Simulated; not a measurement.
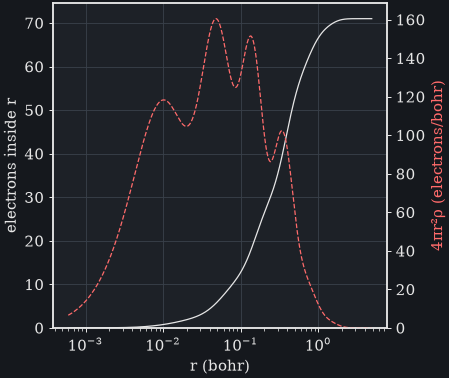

The Po¹³⁺ ion in the configuration [Xe] 4f14 5d1 6s2. Theory: scalar-relativistic Kohn-Sham, r2SCAN, spin-unpolarised, spherical densities, finite nucleus (computed with the in-house radial solver).

The plot shows the number of electrons inside radius r (solid) and the radial density 4πr²ρ (dashed).

Question: Read the plot.

Answer: The count levels off at 71 electrons. Half of them lie within 0.301 bohr, 90 % within 0.830 bohr and 99 % within 1.67 bohr. The radial density has minima at 0.0199, 0.0852 and 0.241 bohr, where the count stands at 1.9, 10.9 and 30.0; these part the shells that the density resolves.

Timing: the run behind this took 0.12 s on one thread (processor not recorded).
